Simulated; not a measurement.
**Scatterers in a Pt-La chain started as a zigzag**

Aim: how strongly do single defects scatter electrons in this chain?

Program: an electronic-structure code. Level of theory: DFT PBE, plane waves, PAW; relaxation of a chain's period, in the first sound run; inputs show where later runs differ. Results are calculated unless marked as measured.

## 1. The structure

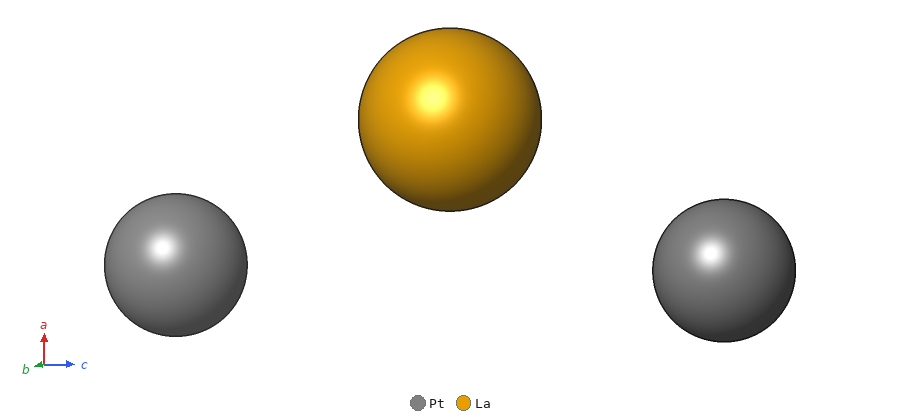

The cell as given, from the side, with the c axis across the page (platinum grey, lanthanum orange). Some periodic images of atoms are drawn too.

The cell holds 2 atoms: 1 Pt and 1 La. Cell: a = 9.000 Å, b = 7.500 Å, c = 5.875 Å, α = 90.0°, β = 90.0°, γ = 90.0°. Vacuum lies along a and b. The structure's axis is c.

Structure file:

```cif
data_structure
_symmetry_space_group_name_H-M 'P 1'
_symmetry_Int_Tables_number 1
_cell_length_a 9.0000
_cell_length_b 7.5000
_cell_length_c 5.8753
_cell_angle_alpha 90.000
_cell_angle_beta 90.000
_cell_angle_gamma 90.000
_cell_volume 396.58
loop_
_atom_site_label
_atom_site_type_symbol
_atom_site_fract_x
_atom_site_fract_y
_atom_site_fract_z
_atom_site_occupancy
Pt1 Pt 0.41322 0.50000 0.00000 1
La2 La 0.58678 0.50000 0.50000 1
```

## 2. Relaxing the period

Band widths follow the bond lengths, so the chain is relaxed first. The atoms and the third cell vector are free; the box across stays fixed as vacuum. Moments are seeded so that a magnetic state can form if it lies lower. A Fermi-Dirac smearing is set since the result may be a metal. The pressure printed is a third of the stress's trace over the whole box, vacuum included; only the stress along the axis is relaxed.

input.yaml reads:

```yaml
crystal:
  lattice:
    - [9.0, 0.0, 0.0]
    - [0.0, 7.5, 0.0]
    - [0.0, 0.0, 5.8753098724]
  atoms:
    - { symbol: Pt, position: [0.413223398, 0.5, 0.0], spin: 0.6 }
    - { symbol: La, position: [0.586776602, 0.5, 0.5], spin: 1.0 }
magnetization:
  spin_polarized: true
kpoints:
  mp_grid: { grid: [1, 1, 14] }
scf:
  occupations: { method: fermi_dirac, width: 0.05 }
hamiltonian:
  xc: pbe
relax:
  cell: { fix: [a, b, alpha, beta, gamma] }
  max_steps: 60
```

The run is started by

```
dft run input.yaml --threads 4 --pin off --max-ram 8192MiB --backend cpu --events-out ev --progress --plain --runs-dir out
```

Numbers of over 12 decimals in the logs are rounded to 6 here.

The program printed:

```text
Engine: dft, aarch64-unknown-linux-gnu
Pseudopotentials: kind: paw
Pseudopotential: Pt, paw, valence charge 18, recommended cutoff 420 eV (normal), Pt.paw
Pseudopotential: La, paw, valence charge 11, recommended cutoff 420 eV (normal), La.paw
Functional definition: PBE
  parameter kappa = 0.804
  parameter beta = 0.066725
  exchange = pbe_x(kappa = kappa, mu = beta*pi^2/3)
  correlation = pbe_c(beta = beta)
Crystal: 2 atoms, lattice volume = 396.583 Å³
Basis set: ecut = 420 eV, 7729 PW (Γ), exchange–correlation on 128×108×80 points (8 copies of the dense FFT grid, shifted against one another)
Bands: 20, of which v1, the nominal top of the filled ones, is band 15 counted from 1 (14 counted from 0)
Symmetry: 4 space group operations
Space group: Pmm2 (ITA 25), of the structure as read, at distance tolerance 7.3e-5 Å
Magnetic group: BNS 25.57 (UNI 155), of the structure as read, at distance tolerance 7.3e-5 Å
k-points: 8 of 14
Non-local potential: Pt, projectors of the file, l = 0: 3, l = 1: 2, l = 2: 2, l = 3: 1
Non-local potential: La, projectors of the file, l = 0: 3, l = 1: 2, l = 2: 2, l = 3: 3
PAW form: soft (Blöchl's): semilocal exchange-correlation on the pseudo side does not see the compensation charge
PAW one-centre angular grid: Pt, 590 points (default); XC on 64 Gauss nodes
PAW one-centre angular grid: La, 590 points (default); XC on 64 Gauss nodes
Initial density: superposition of atomic densities (neutral atoms: chi_scale 0, normalization atom)
Starting moments: Σ|m| = 1.6 μB on 2 of 2 sites
Initial wavefunctions: pseudopotential atomic-orbital guess
Functional: x = pbe(κ = 0.804, μ = 0.219515), c = pbe(β = 0.066725)
SCF iter   1: F=—  HF=-18769.963118 eV  |F-HF|=—  |Δ(HF+E_count)|=         —  Δρ=1.13e-2 (↑8.16e-3 ↓1.13e-2)  dr2=5.17e0  dr2_m=1.06e-1  M=0.931 μB ∫|m|=0.941 μB  β_m=0.30  ethr=3.10e-3  ⟨swp⟩=6.2  Hψ=2895  notcnv=0
Mixer restart at iter 1: flushing history
automatic band count: the SCF goes on with 24 bands, as 20 were too few: the levels above may hold too much charge
preconditioner: auto → LDOS  [metal: Δε(μ)=0.055 eV  Ē_g=2.578 eV  σ=0.050 eV  W_gap=0.26  n_scr=38 (ndim 8)  ℏωp=6.7 eV  f_vac=0.564  D(μ)=6.01/eV (n_scr^D=32)]
spin=Collinear: LDOS preconditioning applied to the charge; magnetization (m = ρ↑ − ρ↓) channel mixes plain (no charge-response kernel on spin).
SCF iter   2: F=—  HF=-18769.539563 eV  |F-HF|=—  |Δ(HF+E_count)|=   4.24e-1  Δρ=6.60e-3 (↑6.60e-3 ↓6.30e-3)  dr2=1.77e0  dr2_m=5.16e-2  M=0.869 μB ∫|m|=0.885 μB  β_m=0.43  ethr=3.10e-3  ⟨swp⟩=6.1  Hψ=2858  notcnv=0  defer=5
automatic band count: the SCF goes on with 32 bands, as 24 were too few: the levels above may hold too much charge
SCF iter   3: F=—  HF=-18769.311161 eV  |F-HF|=—  |Δ(HF+E_count)|=   2.28e-1  Δρ=4.34e-3 (↑4.18e-3 ↓4.34e-3)  dr2=6.87e-1  dr2_m=1.92e-2  M=0.826 μB ∫|m|=0.838 μB  β_m=0.47  ethr=3.10e-3  ⟨swp⟩=3.1  Hψ=918  notcnv=0  defer=16
SCF iter   4: F=—  HF=-18769.275700 eV  |F-HF|=—  |Δ(HF+E_count)|=   3.55e-2  Δρ=3.59e-3 (↑3.59e-3 ↓1.92e-3)  dr2=1.11e-1  dr2_m=1.37e-2  M=0.942 μB ∫|m|=0.965 μB  β_m=0.46  ethr=2.37e-3  ⟨swp⟩=2.1  Hψ=644  notcnv=0  defer=16
SCF iter   5: F=—  HF=-18769.317658 eV  |F-HF|=—  |Δ(HF+E_count)|=         —  Δρ=1.91e-3 (↑1.91e-3 ↓1.33e-3)  dr2=2.81e-2  dr2_m=5.04e-3  M=0.974 μB ∫|m|=1.050 μB  β_m=0.46  ethr=3.84e-4  ⟨swp⟩=2.2  Hψ=746  notcnv=0  defer=18
Mixer restart at iter 5: flushing history
SCF iter   6: F=—  HF=-18769.342825 eV  |F-HF|=—  |Δ(HF+E_count)|=   2.52e-2  Δρ=1.37e-3 (↑1.37e-3 ↓9.05e-4)  dr2=1.16e-2  dr2_m=2.77e-3  M=0.988 μB ∫|m|=1.080 μB  β_m=0.73  ethr=9.70e-5  ⟨swp⟩=2.2  Hψ=806  notcnv=0  defer=18
SCF iter   7: F=—  HF=-18769.361483 eV  |F-HF|=—  |Δ(HF+E_count)|=   1.87e-2  Δρ=1.03e-3 (↑1.03e-3 ↓4.77e-4)  dr2=1.81e-2  dr2_m=6.10e-4  M=0.997 μB ∫|m|=1.117 μB  β_m=0.75  ethr=3.98e-5  ⟨swp⟩=2.2  Hψ=953  notcnv=0  defer=18
SCF iter   8: F=—  HF=-18769.362565 eV  |F-HF|=—  |Δ(HF+E_count)|=   1.08e-3  Δρ=6.76e-4 (↑6.76e-4 ↓3.55e-4)  dr2=7.19e-3  dr2_m=3.15e-4  M=0.998 μB ∫|m|=1.126 μB  β_m=0.84  ethr=3.98e-5  ⟨swp⟩=2.2  Hψ=877  notcnv=0  defer=18
SCF iter   9: F=—  HF=-18769.365750 eV  |F-HF|=—  |Δ(HF+E_count)|=   3.18e-3  Δρ=4.48e-4 (↑4.48e-4 ↓2.37e-4)  dr2=4.68e-3  dr2_m=1.20e-4  M=0.997 μB ∫|m|=1.122 μB  β_m=0.94  ethr=2.48e-5  ⟨swp⟩=2.0  Hψ=936  notcnv=0  defer=18
SCF iter  10: F=—  HF=-18769.366213 eV  |F-HF|=—  |Δ(HF+E_count)|=   4.63e-4  Δρ=3.68e-4 (↑3.68e-4 ↓2.32e-4)  dr2=2.18e-3  dr2_m=8.33e-5  M=0.996 μB ∫|m|=1.119 μB  β_m=0.83  ethr=1.61e-5  ⟨swp⟩=2.0  Hψ=935  notcnv=0  defer=18
SCF iter  11: F=—  HF=-18769.366515 eV  |F-HF|=—  |Δ(HF+E_count)|=   3.02e-4  Δρ=1.64e-4 (↑1.64e-4 ↓1.10e-4)  dr2=4.19e-4  dr2_m=1.28e-5  M=0.995 μB ∫|m|=1.115 μB  β_m=0.80  ethr=7.50e-6  ⟨swp⟩=2.0  Hψ=900  notcnv=0  defer=18
SCF iter  12: F=—  HF=-18769.367004 eV  |F-HF|=—  |Δ(HF+E_count)|=   4.90e-4  Δρ=8.97e-5 (↑8.97e-5 ↓3.68e-5)  dr2=1.20e-4  dr2_m=4.36e-6  M=0.995 μB ∫|m|=1.114 μB  β_m=0.76  ethr=1.44e-6  ⟨swp⟩=2.0  Hψ=916  notcnv=0  defer=20
SCF iter  13: F=—  HF=-18769.367028 eV  |F-HF|=—  |Δ(HF+E_count)|=   2.36e-5  Δρ=5.31e-5 (↑5.31e-5 ↓1.71e-5)  dr2=1.27e-5  dr2_m=3.28e-6  M=0.996 μB ∫|m|=1.115 μB  β_m=0.87  ethr=4.14e-7  ⟨swp⟩=2.0  Hψ=867  notcnv=0  defer=20
SCF iter  14: F=—  HF=-18769.367044 eV  |F-HF|=—  |Δ(HF+E_count)|=   1.56e-5  Δρ=6.78e-5 (↑6.78e-5 ↓6.74e-6)  dr2=2.03e-5  dr2_m=4.49e-6  M=0.996 μB ∫|m|=1.114 μB  β_m=0.87  ethr=4.39e-8  ⟨swp⟩=2.0  Hψ=790  notcnv=0  defer=20
SCF iter  15: F=—  HF=-18769.367047 eV  |F-HF|=—  |Δ(HF+E_count)|=   3.06e-6  Δρ=1.26e-5 (↑1.26e-5 ↓8.14e-6)  dr2=2.24e-6  dr2_m=6.94e-8  M=0.996 μB ∫|m|=1.114 μB  β_m=0.78  ethr=4.39e-8  ⟨swp⟩=2.4  Hψ=691  notcnv=0  defer=20
SCF iter  16: F=—  HF=-18769.367047 eV  |F-HF|=—  |Δ(HF+E_count)|=   5.56e-7  Δρ=1.20e-5 (↑1.20e-5 ↓1.69e-6)  dr2=7.46e-7  dr2_m=1.46e-7  M=0.996 μB ∫|m|=1.114 μB  β_m=0.89  ethr=7.73e-9  ⟨swp⟩=2.1  Hψ=771  notcnv=0  defer=20
SCF iter  17: F=—  HF=-18769.367048 eV  |F-HF|=—  |Δ(HF+E_count)|=   2.98e-7  Δρ=2.81e-6 (↑2.81e-6 ↓1.96e-6)  dr2=1.36e-7  dr2_m=3.68e-9  M=0.996 μB ∫|m|=1.114 μB  β_m=0.81  ethr=2.57e-9  ⟨swp⟩=2.1  Hψ=687  notcnv=0  defer=20
SCF iter  18: F=—  HF=-18769.367048 eV  |F-HF|=—  |Δ(HF+E_count)|=   7.59e-9  Δρ=2.02e-6 (↑2.02e-6 ↓7.12e-7)  dr2=3.38e-8  dr2_m=3.31e-9  M=0.996 μB ∫|m|=1.114 μB  β_m=0.70  ethr=4.70e-10  ⟨swp⟩=2.1  Hψ=692  notcnv=0  defer=20
[...]
relax step  11: F+E_penalty+E_count = -18771.74657394 eV  Δ(F+E_penalty+E_count) = -1.814e-1 eV  max|allowed force component| = 1.377e-1 eV/Å  Δτ_max = 0.0148 Å  P = -0.466 GPa  Ω = 283.165 Å³  energy of the carried Pulay correction = +2.131e-3 eV  fix = [a, b, alpha, beta, gamma]  reactions: a -0.117, b -0.414 GPa  (11 SCF iters, dr2 threshold 2.00e-7 eV, accepted)
relax step  12: F+E_penalty+E_count = -18771.78915529 eV  Δ(F+E_penalty+E_count) = -4.258e-2 eV  max|allowed force component| = 1.507e-1 eV/Å  Δτ_max = 0.0708 Å  P = -0.226 GPa  Ω = 263.861 Å³  energy of the carried Pulay correction = +2.566e-3 eV  fix = [a, b, alpha, beta, gamma]  reactions: a -0.129, b -0.422 GPa  (11 SCF iters, dr2 threshold 2.00e-7 eV, accepted)
relax step  13: F+E_penalty+E_count = -18771.78949220 eV  Δ(F+E_penalty+E_count) = -3.369e-4 eV  max|allowed force component| = 1.346e-1 eV/Å  Δτ_max = 0.0027 Å  P = -0.222 GPa  Ω = 264.382 Å³  energy of the carried Pulay correction = +2.554e-3 eV  fix = [a, b, alpha, beta, gamma]  reactions: a -0.111, b -0.422 GPa  (7 SCF iters, dr2 threshold 2.00e-7 eV, accepted)
relax step  14: F+E_penalty+E_count = -18771.79050105 eV  Δ(F+E_penalty+E_count) = -1.009e-3 eV  max|allowed force component| = 6.226e-4 eV/Å  Δτ_max = 0.0083 Å  P = -0.127 GPa  Ω = 264.639 Å³  energy of the carried Pulay correction = +2.548e-3 eV  fix = [a, b, alpha, beta, gamma]  reactions: a +0.035, b -0.423 GPa  (8 SCF iters, dr2 threshold 2.00e-7 eV, accepted)
Basis set: ecut = 420 eV, 5179 PW (Γ), exchange–correlation on 128×108×54 points (8 copies of the dense FFT grid, shifted against one another)
Initial wavefunctions: pseudopotential atomic-orbital guess (no wavefunctions were taken with the density)
iter 1 solved again at ethr=7.36e-7 eV; its pass at ethr=3.10e-3 eV (dr2=2.14e-4 eV) is discarded
SCF iter   1: F=—  HF=-18771.788651 eV  |F-HF|=—  |Δ(HF+E_count)|=         —  Δρ=8.27e-5 (↑8.25e-5 ↓8.27e-5)  dr2=2.11e-5  dr2_m=2.17e-8  M=0.866 μB ∫|m|=0.884 μB  β_m=0.65  ethr=7.36e-7  ⟨swp⟩=3.8  Hψ=3613  notcnv=0
preconditioner: auto → Resta (q_TF=auto, 1.887 Å⁻¹)  ε∞=3.5  [insulator: Δε(μ)=0.140 eV  Ē_g=5.193 eV  σ=0.050 eV  W_gap=0.54  n_scr=30 (ndim 8)  ℏωp=8.2 eV  f_vac=0.586  D(μ)=1.68/eV (n_scr^D=4)  ε∞_Penn≈3.5  vacuum switching on, ρ_ref=2.0e-3 e/Å³]
spin=Collinear: Resta preconditioning applied to the charge; magnetization (m = ρ↑ − ρ↓) channel mixes plain (no charge-response kernel on spin).
SCF iter   2: F=—  HF=-18771.788691 eV  |F-HF|=—  |Δ(HF+E_count)|=   3.94e-5  Δρ=3.50e-5 (↑3.50e-5 ↓3.32e-5)  dr2=8.52e-6  dr2_m=2.80e-8  M=0.866 μB ∫|m|=0.884 μB  β_m=0.42  ethr=7.29e-8  ⟨swp⟩=2.0  Hψ=737  notcnv=0
SCF iter   3: F=—  HF=-18771.788694 eV  |F-HF|=—  |Δ(HF+E_count)|=   3.36e-6  Δρ=2.46e-5 (↑2.46e-5 ↓2.46e-5)  dr2=1.34e-6  dr2_m=2.50e-9  M=0.866 μB ∫|m|=0.884 μB  β_m=0.70  ethr=2.94e-8  ⟨swp⟩=2.1  Hψ=601  notcnv=0
SCF iter   4: F=—  HF=-18771.788699 eV  |F-HF|=—  |Δ(HF+E_count)|=   4.68e-6  Δρ=3.66e-6 (↑3.60e-6 ↓3.66e-6)  dr2=3.00e-7  dr2_m=3.80e-10  M=0.866 μB ∫|m|=0.884 μB  β_m=0.75  ethr=4.61e-9  ⟨swp⟩=2.0  Hψ=617  notcnv=0
SCF iter   5: F=—  HF=-18771.788699 eV  |F-HF|=—  |Δ(HF+E_count)|=   1.65e-7  Δρ=1.36e-6 (↑1.36e-6 ↓9.80e-7)  dr2=2.20e-8  dr2_m=6.19e-10  M=0.866 μB ∫|m|=0.884 μB  β_m=0.82  ethr=1.03e-9  ⟨swp⟩=2.0  Hψ=616  notcnv=0
SCF iter   6: F=—  HF=-18771.788699 eV  |F-HF|=—  |Δ(HF+E_count)|=   6.84e-9  Δρ=4.04e-7 (↑4.04e-7 ↓3.91e-7)  dr2=2.61e-9  dr2_m=2.93e-11  M=0.866 μB ∫|m|=0.884 μB  β_m=0.91  ethr=7.58e-11  ⟨swp⟩=3.0  Hψ=840  notcnv=0
SCF iter   7: F=—  HF=-18771.788699 eV  |F-HF|=—  |Δ(HF+E_count)|=   1.08e-9  Δρ=9.65e-8 (↑9.65e-8 ↓6.20e-8)  dr2=1.62e-10  dr2_m=2.42e-12  M=0.866 μB ∫|m|=0.884 μB  β_m=0.91  ethr=8.99e-12  ⟨swp⟩=2.1  Hψ=643  notcnv=0
SCF iter   8: F=—  HF=-18771.788699 eV  |F-HF|=—  |Δ(HF+E_count)|=   4.56e-9  Δρ=3.92e-8 (↑3.92e-8 ↓3.19e-8)  dr2=3.17e-11  dr2_m=2.63e-13  M=0.866 μB ∫|m|=0.884 μB  β_m=0.89  ethr=1.00e-12  ⟨swp⟩=2.2  Hψ=651  notcnv=0
SCF iter   9: F=—  HF=-18771.788699 eV  |F-HF|=—  |Δ(HF+E_count)|=  3.64e-11  Δρ=8.51e-9 (↑8.51e-9 ↓5.94e-9)  dr2=8.81e-13  dr2_m=1.86e-14  M=0.866 μB ∫|m|=0.884 μB  β_m=0.94  ethr=1.00e-12  ⟨swp⟩=1.9  Hψ=549  notcnv=0
SCF iter  10: F=-18771.788699 eV  HF=-18771.788699 eV  |F-HF|=3.64e-12  |Δ(HF+E_count)|=  3.64e-12  Δρ=4.62e-9 (↑4.62e-9 ↓4.01e-9)  dr2=4.60e-13  dr2_m=2.62e-15  M=0.866 μB ∫|m|=0.884 μB  ethr=1.00e-12  ⟨swp⟩=4.0  Hψ=1647  notcnv=0
SCF 15 converged in 10 iterations: F = -18771.788699 eV  dr2 = 4.60e-13
relax step  15: F+E_penalty+E_count = -18771.78869874 eV  Δ(F+E_penalty+E_count) = +1.802e-3 eV  max|allowed force component| = 1.707e-3 eV/Å  Δτ_max = 0.0000 Å  P = -0.127 GPa  Ω = 264.639 Å³  fix = [a, b, alpha, beta, gamma]  reactions: a +0.037, b -0.423 GPa  stress off target by 5.26e-3 GPa on what of the cell is left free  SCF on the basis re-selected at this cell (its energy is not comparable with the rows above)  (10 SCF iters)
basis re-selected at this cell: Δ(F+E_penalty+E_count) = +1.802e-3 eV, ΔP = +0.000 GPa vs the last step (what re-selecting the basis moved, of the pressure what is left beyond the Pulay correction that the steps carried, after the strain that the cell walked since its last selection, with what the two solves' SCF thresholds leave and, on support functions, any second-order correction that the steps lacked; it is no measure of the basis error at this ecutwfc). The dense FFT grid was sized anew with the basis: this SCF ran on 64×54×27 points, the steps before it on 64×54×40, so part of this shift can come from that change (see relax.cell in the input reference). [rest of the remark cut]
SCF converged after 10 iterations
Magnetization: 0.8661 μB (14.9330 up, 14.0670 down)
Absolute magnetization: 0.8876 μB (∫|ρ↑−ρ↓|, with the PAW one-centre terms)
Spin contamination: 0.0052 ħ² per cell (⟨S²⟩ above its minimum at these occupations)
Per-site moments (μB) at R_I (Å): [(0.022463, 1.086192), (0.110732, 1.086192)]
Free energy (F): -18771.788699 eV
Harris-Foulkes:  -18771.788699 eV  (|F-HF|=3.64e-12)
Internal energy: -18771.772965 eV  (E = F + TS)
E sigma→0 (E₀):  -18771.780832 eV
Entropy (-TS):   -0.015733 eV (-7.867 meV/atom)
Fermi energy:    0.732235 eV
--- Per-component energies (eV) ---
  E_band       = -706.671971
  E_kinetic    = 831.640019
  E_local      = -6648.023989  (includes V_loc(G=0)·N_el)
  E_nonlocal   = 299.420438
  E_hartree    = 2807.543762
  E_xc         = -398.270730
  E_vxc        = -446.197900  (∫ρ·V_xc dr)
  E_paw        = -14874.136569  (= ΣΔE_a)
  E_vpaw       = -358.598236  (= ΣTr[D̂ρ^β])
  E_aug_tail   = 0.000197  (compensation charges beyond the density's cutoff)
  E_ewald      = -789.946094
  E_smearing   = -0.015733  (= −TS)
  E_closure    = -0.000000  (closes the sum)
  Σ components = -18771.788699   (vs F -18771.788699, Δ=0.00e0)
--- Forces (eV/Å), atoms counted from 1 ---
  atom   1  Pt    -0.00170795     0.00000000     0.00000000
  atom   2  La     0.00170674     0.00000000     0.00000000
  max |Σ_I F_I| component: 1.21e-6 eV/Å
--- Stress (GPa, compression-positive) ---
        0.037274       0.000000       0.000000
        0.000000      -0.423399       0.000000
        0.000000       0.000000       0.005260
  P = ⅓ Tr σ = -0.1270 GPa (-1.270 kbar)
--- Relaxed structure (14 steps of the walk, 13 accepted, 1 SCFs on fresh bases) ---
  F+E_penalty+E_count = -18771.78869874 eV   max|allowed force component| = 1.707e-3 eV/Å   (the final SCF, on the basis selected at the relaxed cell)
  cell:  # Å, volume = 264.6393 Å³
    - [9.0, 0.0, 0.0]
    - [0.0, 7.5, 0.0]
    - [0.0, 0.0, 3.920583]
  atoms:
    - { symbol: Pt, position: [0.402327, 0.5, 0.0] }
    - { symbol: La, position: [0.597673, 0.5, 0.500000] }
```

Wall time 76 s (4 threads of Arm Neoverse V2, shared host); peak memory 0.79 GiB; 4.8 min of CPU time.

Relaxation path:

```csv
step,energy less that of the first step (eV),largest force component (eV/Å),pressure (GPa),volume (Å³)
1,0.0000,1.6395,-2.01,396.58
2,-0.8803,1.0215,-1.78,384.11
3,-0.9091,1.0350,-1.78,382.57
4,-1.5703,0.4010,-1.24,363.59
5,-1.8906,0.2109,-0.65,344.27
6,-1.8897,0.5767,0.62,325.50
7,-1.9507,0.0416,-0.30,335.05
8,-1.9712,0.1960,-0.05,326.81
9,-2.1243,0.6281,-0.08,314.14
10,-2.1981,0.8878,-1.16,302.58
11,-2.3795,0.1377,-0.47,283.16
12,-2.4221,0.1507,-0.23,263.86
13,-2.4224,0.1346,-0.22,264.38
14,-2.4235,0.0006,-0.13,264.64
15*,-2.4217,0.0017,-0.13,264.64
```

Relaxation steps marked * repeat the geometry before them on a plane-wave basis chosen anew for their cell, so energy and pressure can jump there. Relaxation step 6 was tried and not accepted.

Forces are held to the 4 operations that the run works with; a distortion that breaks them can't arise in this run.

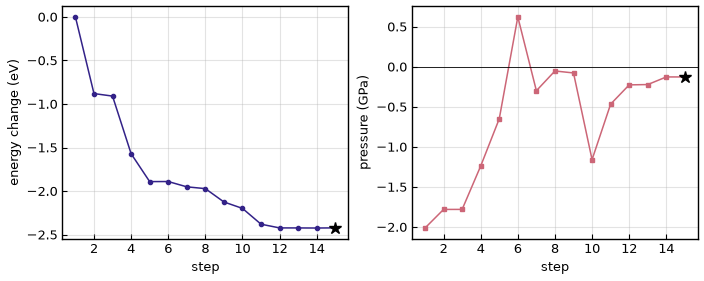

Energy and pressure along the relaxation. Stars mark steps on a basis chosen anew.

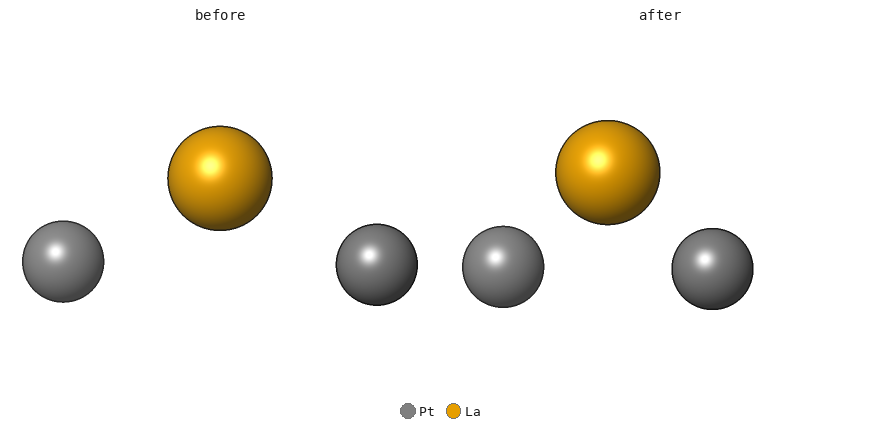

Before and after, at one scale.

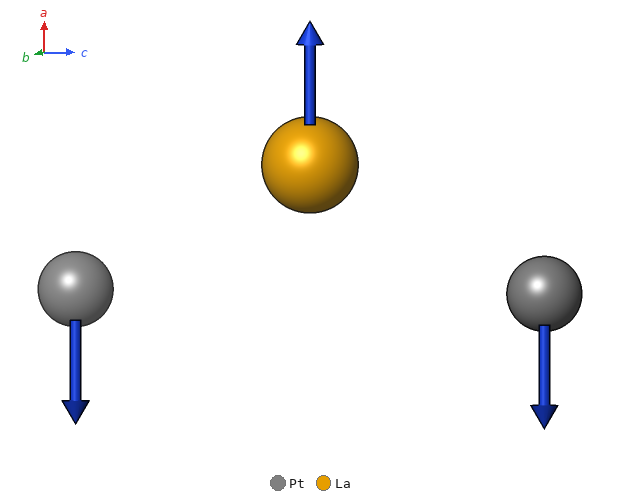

Displacements in the relaxation, exaggerated, measured against the changing cell; the longest in the cell stands for 0.10 Å. Some periodic images of atoms are drawn too.

```csv
cell as run,before,after,change
c (Å),5.875,3.921,-33.3 %
```

The atoms that moved most (Å, along periodic axes as changes of fractional coordinates times the final cell, across vacuum about the mean position):

```csv
atom,dx,dy,dz,length
Pt1,-0.098,0.000,0.000,0.098
La2,0.098,0.000,0.000,0.098
```

The relaxed structure:

```xyz
2
Lattice="9.0000 0.0000 0.0000 0.0000 7.5000 0.0000 0.0000 0.0000 3.9206" Properties=species:S:1:pos:R:3
Pt    3.6209    3.7500    0.0000
La    5.3791    3.7500    1.9603
```

This step gave:

```yaml
energy_at_zero_smearing: -18771.7808 eV
total_moment: 0.8661 μB
absolute_moment: 0.8876 μB
cell_length_along_the_wire: 3.921 Å
```

(Continued in part 2 of 5.)

[Logs are printed without paths, hosts, clocks, repeated set-up lines and the standing remarks that a program may print on its own settings, such as how far it seeks lower states.]

[Hosts, paths, dates, database ids (printed as entryN), source tags and the programs' standing remarks are cut or masked in the printed files.]
